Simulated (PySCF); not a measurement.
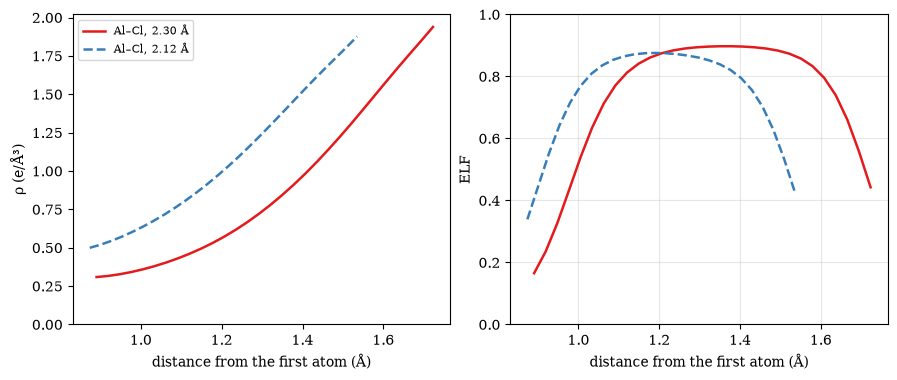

Al$_{2}$Cl$_{7}$ (heptachlorodialuminate anion) (charge −1). Electron density and ELF along straight lines between neighbouring atoms. The curves leave out the atomic cores.

Geometry: PBE0-D3(BJ)/def2-SVP.

Computed with PySCF 2.14.0, PBE0/pcSseg-1, SCF density, gas phase, non-relativistic.

The calculation's input:

```
{"job": {"kind": "nmr", "xc": "PBE0", "basis": "pcSseg-1"}, "charge": -1, "multiplicity": 1}
Cl     0.065163     2.351293    -0.908176
Al    -1.577901     1.048640    -0.613429
Cl    -2.734142     1.460770     1.124034
Cl    -2.759610     0.742733    -2.356762
Cl    -0.739212    -1.048181    -0.192115
Al     1.560337    -1.089448    -0.130367
Cl     2.150871     0.207066     1.441011
Cl     1.889491    -3.151775     0.307354
Cl     2.202687    -0.538452    -2.073847
```

Launched as:

```sh
OMP_NUM_THREADS=1 python probes_run.py task.json out
```

### What can be read from the curves?

Al–Cl (2.30 Å): the density is about 0.49 e/Å³ at the midpoint; the ELF peaks at about 0.90 in the valence shell of Cl, 0.9 Å from its nucleus, and is about 0.85 at the midpoint.
Al–Cl (2.12 Å): the density is about 0.72 e/Å³ at the midpoint; the ELF peaks at about 0.90 in the valence shell of Cl, 0.9 Å from its nucleus, and is about 0.85 at the midpoint.

Cost: the PBE0/pcSseg-1 NMR shielding run behind this (9 atoms in its input) took 49 s of wall time on one thread of Arm Neoverse V1, with a peak memory of 1.5 GiB. The host was shared with other jobs, which can slow a run.
